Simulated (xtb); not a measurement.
**CH4B2BrF (SMILES BCB(F)Br) at GFN2-xTB**

Aim: the energy change on altering one bond length of CH4B2BrF at GFN2-xTB, from 2 runs. 

The calculation is run with xtb 6.7.1.

6 further runs of the same task are left out: 6 set aside as unsound or not needed.

## Step 1: Starting point

The species is CH4B2BrF (9 atoms), meant as a singlet with charge 0. As SMILES, `BCB(F)Br`. The coordinates come from a GFN2-xTB relaxation. This is one conformer, not always the lowest.

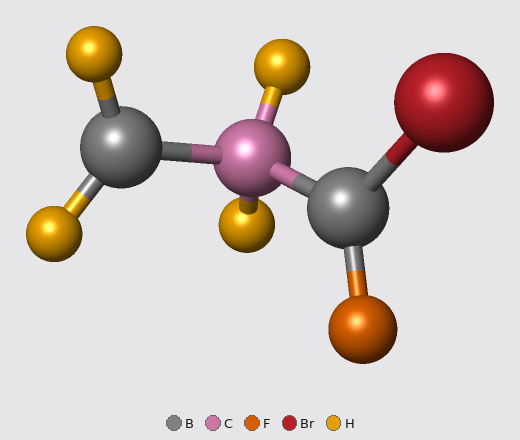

The structure, seen from a chosen angle (boron grey, carbon pink, fluorine orange, bromine red, hydrogen amber).

## Step 2: Energy and forces at GFN2-xTB

Input file struc.xyz:

```xyz
9

B     -0.19160     1.03388     0.83434
C     -0.31144    -0.47524     0.38933
B      0.49257    -0.61430    -0.95527
F      1.78585    -0.86336    -0.94974
Br    -0.28336    -0.38175    -2.64865
H     -0.98179     1.81124     0.46373
H      0.71173     1.37377     1.49192
H     -1.35473    -0.75220     0.23657
H      0.13277    -1.13203     1.13776
```

Launch:

```sh
xtb struc.xyz --gfn 2 --grad --json --parallel 1 > xtb.out 2> xtb.err
```

Output:

```text
* xtb version 6.7.1
[...]
          :  # basis functions                  30          :
[...]
          :  # electrons                        28          :
[...]
          :  Hamiltonian                  GFN2-xTB          :
[...]
          :  net charge                          0          :
          :  unpaired electrons                  0          :
[...]
   *** convergence criteria satisfied after 15 iterations ***
[...]
         ::                     SUMMARY                     ::
         :::::::::::::::::::::::::::::::::::::::::::::::::::::
         :: total energy             -15.533709016667 Eh    ::
         :: gradient norm              0.000725561067 Eh/a0 ::
         :: HOMO-LUMO gap              3.746733043779 eV    ::
         ::.................................................::
         :: SCC energy               -15.640150358568 Eh    ::
         :: -> isotropic ES            0.063056051103 Eh    ::
         :: -> anisotropic ES          0.001391363770 Eh    ::
         :: -> anisotropic XC         -0.015380684788 Eh    ::
         :: -> dispersion             -0.004849585180 Eh    ::
         :: repulsion energy           0.106441341901 Eh    ::
         :: add. restraining           0.000000000000 Eh    ::
         :: total charge               0.000000000000 e     ::
         :::::::::::::::::::::::::::::::::::::::::::::::::::::
[...]
        14        2.0000           -0.4285341             -11.6610 (HOMO)
        15                         -0.2908442              -7.9143 (LUMO)
[...]
     #   Z          covCN         q      C6AA      α(0)
     1   5 B        2.785     0.252    17.558     7.005
     2   6 C        3.661    -0.223    25.278     7.213
     3   5 B        2.478     0.454    17.096     7.296
     4   9 F        0.773    -0.262    11.893     4.073
     5  35 Br       0.913    -0.181   189.957    22.222
     6   1 H        0.939    -0.079     4.882     3.454
     7   1 H        0.940    -0.082     4.957     3.481
     8   1 H        0.925     0.060     2.196     2.318
     9   1 H        0.924     0.060     2.203     2.321
[...]
     #   Z sym  total        # sym  WBO       # sym  WBO       # sym  WBO
 ---------------------------------------------------------------------------
     1   5 B    3.149 --     2 C    1.017     6 H    0.984     7 H    0.984
                             3 B    0.104
     2   6 C    3.979 --     1 B    1.017     3 B    1.016     8 H    0.954
                             9 H    0.949
     3   5 B    3.330 --     4 F    1.099     5 Br   1.081     2 C    1.016
                             1 B    0.104
     4   9 F    1.183 --     3 B    1.099
     5  35 Br   1.159 --     3 B    1.081
     6   1 H    0.994 --     1 B    0.984
     7   1 H    0.993 --     1 B    0.984
     8   1 H    0.996 --     2 C    0.954
     9   1 H    0.996 --     2 C    0.949
 ---------------------------------------------------------------------------
[...]
molecular dipole:
                 x           y           z       tot (Debye)
 q only:       -0.425       0.027       0.643
   full:        0.103      -0.227       1.538       3.961
molecular quadrupole (traceless):
[...]
          | TOTAL ENERGY              -15.533709016667 Eh   |
          | GRADIENT NORM               0.000725561067 Eh/α |
          | HOMO-LUMO GAP               3.746733043779 eV   |
           -------------------------------------------------
[...]
```

Standard error:

```text
normal termination of xtb
```

It took 0.047 s on 1 thread of Intel Xeon Platinum 8259CL at 2.50GHz (Skylake/Cascade Lake), shared host.

## Step 3: The distorted shape at the same level

Input file xcontrol:

```
$chrg 0
$spin 0
$end
```

Input file input.xyz:

```xyz
9

B     -0.11399100     1.01062000     1.00371200
C     -0.23383100    -0.49850000     0.55870200
B      0.57017900    -0.63756000    -0.78589800
F      1.86345900    -0.88662000    -0.78036800
Br    -0.28336000    -0.38175000    -2.64865000
H     -0.90418100     1.78798000     0.63310200
H      0.78933900     1.35051000     1.66129200
H     -1.27712100    -0.77546000     0.40594200
H      0.21037900    -1.15529000     1.30713200
```

Launch:

```sh
xtb input.xyz --grad -I xcontrol --gfn 2 --dipole > xtb.out
```

Output, shortened:

```text
* xtb version 6.7.1
[...]
          :  # basis functions                  30          :
[...]
          :  # electrons                        28          :
[...]
          :  Hamiltonian                  GFN2-xTB          :
[...]
          :  net charge                          0          :
          :  unpaired electrons                  0          :
[...]
   *** convergence criteria satisfied after 15 iterations ***
[...]
         ::                     SUMMARY                     ::
         :::::::::::::::::::::::::::::::::::::::::::::::::::::
         :: total energy             -15.525994869004 Eh    ::
         :: gradient norm              0.044300601461 Eh/a0 ::
         :: HOMO-LUMO gap              3.253693907382 eV    ::
         ::.................................................::
         :: SCC energy               -15.625557568086 Eh    ::
         :: -> isotropic ES            0.062098434564 Eh    ::
         :: -> anisotropic ES          0.002067161737 Eh    ::
         :: -> anisotropic XC         -0.007042365093 Eh    ::
         :: -> dispersion             -0.004701062629 Eh    ::
         :: repulsion energy           0.099562699082 Eh    ::
         :: add. restraining           0.000000000000 Eh    ::
         :: total charge               0.000000000000 e     ::
         :::::::::::::::::::::::::::::::::::::::::::::::::::::
[...]
        14        2.0000           -0.4172610             -11.3543 (HOMO)
        15                         -0.2976900              -8.1006 (LUMO)
[...]
molecular dipole:
                 x           y           z       tot (Debye)
 q only:       -0.313       0.021       1.022
   full:        0.109      -0.213       1.588       4.083
molecular quadrupole (traceless):
[...]
          | TOTAL ENERGY              -15.525994869004 Eh   |
          | GRADIENT NORM               0.044300601461 Eh/α |
          | HOMO-LUMO GAP               3.253693907382 eV   |
           -------------------------------------------------
[...]
```

Standard error:

```text
normal termination of xtb
```

Run time: 0.046 s. Hardware: 1 thread of Intel Xeon Platinum 8259CL at 2.50GHz (Skylake/Cascade Lake), shared host.

## Step 4: What came out

At GFN2-xTB:

| quantity | value |
| --- | --- |
| first shape: total energy | -15.53371 Eh |
| first shape: dipole moment | 3.96 D |
| first shape: HOMO energy | -11.66 eV |
| first shape: LUMO energy | -7.91 eV |
| first shape: HOMO–LUMO gap | 3.75 eV |
| first shape: dispersion energy | -12.73 kJ/mol |
| first shape: largest force on an atom | 0.022 eV/Å |
| first shape: mean polarisability (D4 model) | 59.4 bohr³ |
| distorted shape: total energy | -15.52599 Eh |
| distorted shape: dipole moment | 4.08 D |
| distorted shape: HOMO energy | -11.35 eV |
| distorted shape: LUMO energy | -8.10 eV |
| distorted shape: HOMO–LUMO gap | 3.25 eV |
| distorted shape: dispersion energy | -12.34 kJ/mol |
| distorted shape: largest force on an atom | 1.876 eV/Å |
| distorted shape: mean polarisability (D4 model) | 59.3 bohr³ |
| energy change with the B3–Br5 bond stretched from 1.877 to 2.065 Å | 0.210 eV |

What this shows: With the B3–Br5 bond stretched from 1.877 to 2.065 Å the energy rises by 0.21 eV (20.3 kJ/mol). Mulliken charges (first shape) run from -0.26 on F4 to +0.45 on B3. Mulliken charges (distorted shape) run from -0.24 on Br5 to +0.45 on B3.
